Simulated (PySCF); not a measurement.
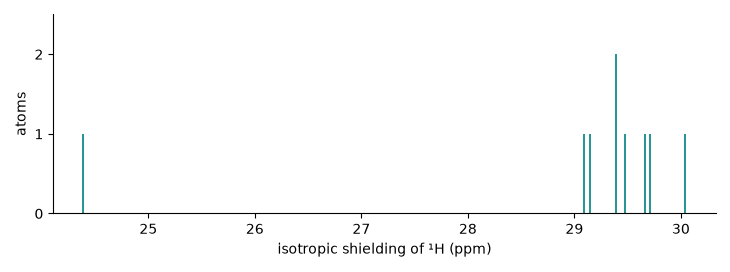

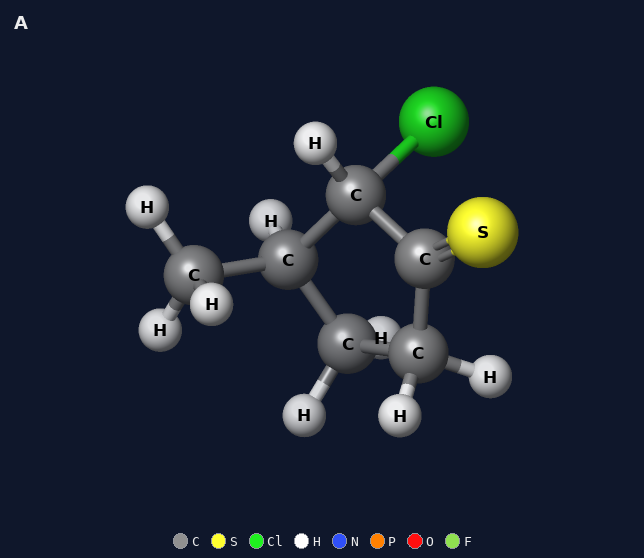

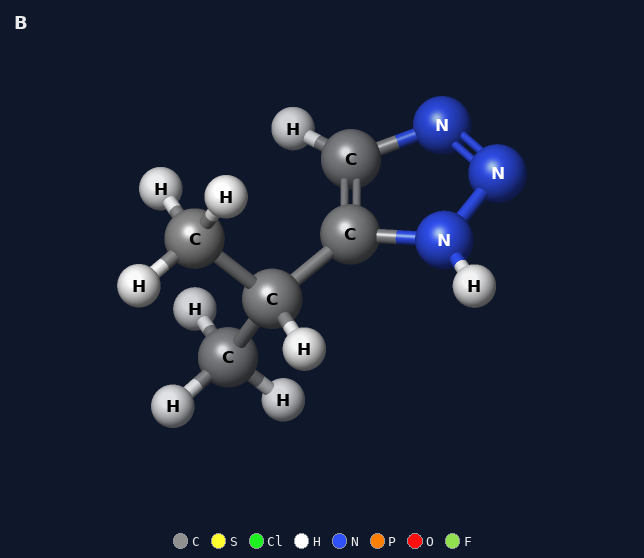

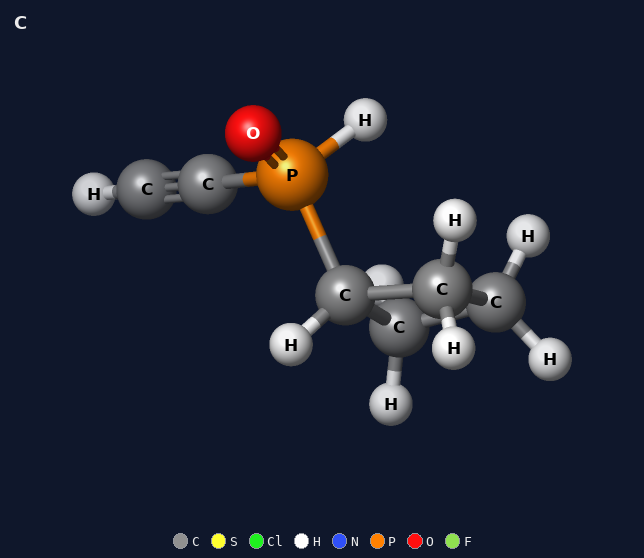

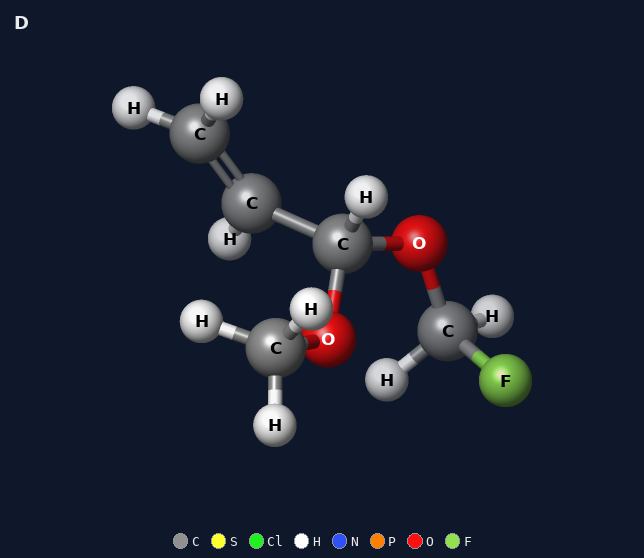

The sticks are computed shieldings of one of the molecules, for one fixed geometry (GFN2-xTB) with near-equal lines merged to their mean. Low shielding means a high chemical shift. Method: GIAO PBE0/pcSseg-1 NMR shielding, non-relativistic, gas phase (PySCF 2.14.0).

Question: Which molecule gives this pattern?

Answer: C, `C#C[P@@H](=O)C1CCC1`. Its 9 H atoms give lines at 24.39, 29.09, 29.15, 29.39 (2 atoms), 29.48, 29.67, 29.71, 30.04 ppm.

The geometry is semi-empirical. Around P such bond lengths and angles can be off by a tenth of an ångström or more and by several degrees, and values that hang on the shape move with them.

Time and hardware: 4 timed runs behind this (PBE0/pcSseg-1 NMR shielding; inputs of 17 atoms) took 16 to 47 s of wall time each, on one thread of various AMD EPYC, Arm Neoverse and Intel Xeon processors. The hosts were shared with other jobs.
